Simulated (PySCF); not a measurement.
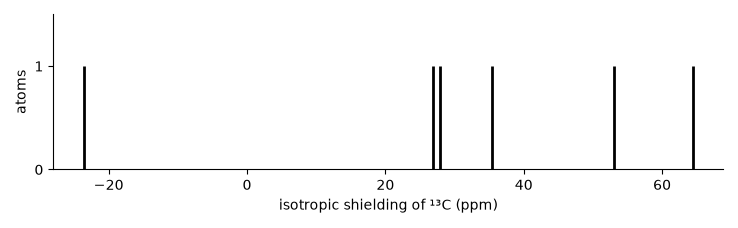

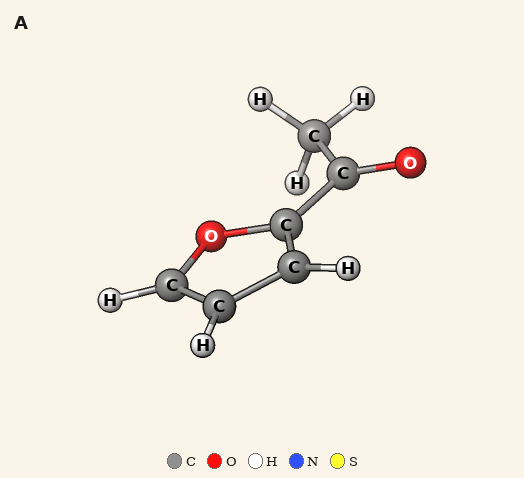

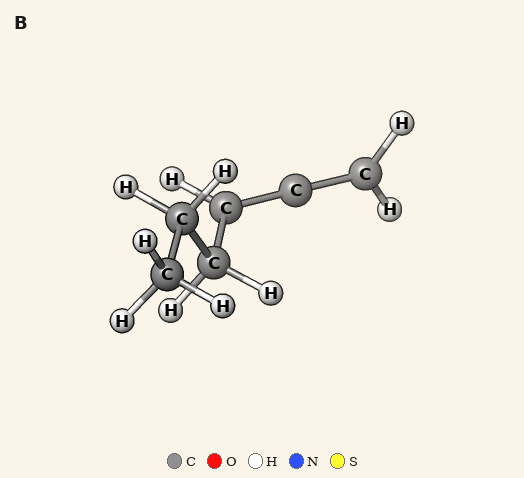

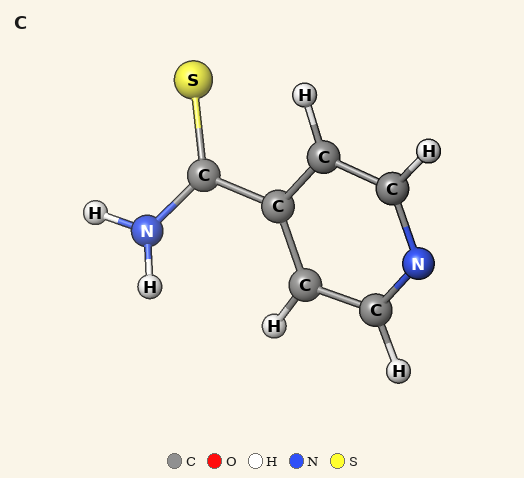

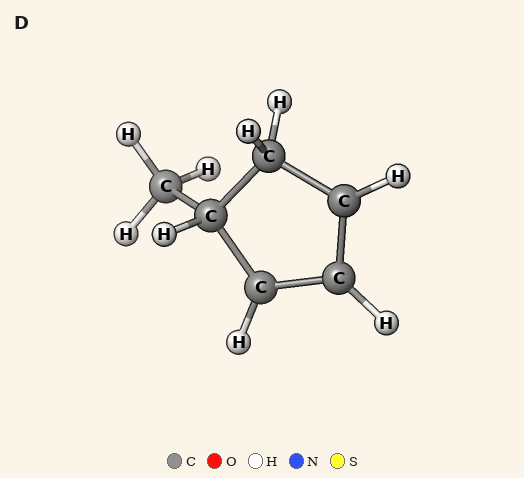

The sticks are computed shieldings of one of the molecules, for one fixed geometry (PBE0-D3(BJ)/def2-SVP) with near-equal lines merged to their mean. Low shielding means a high chemical shift. Method: GIAO mPW1PW91/pcSseg-1 NMR shielding, non-relativistic, gas phase (PySCF 2.14.0).

Match the spectrum to a structure.

Answer. C, `NC(=S)c1ccncc1`. Its 6 C atoms give lines at −23.6, 26.9, 27.9, 35.4, 53.0, 64.4 ppm.

Timing: 4 timed runs behind this (mPW1PW91/pcSseg-1 NMR shielding; inputs of 14 to 16 atoms) took 15 to 24 s of wall time each, on one thread (processor not recorded).
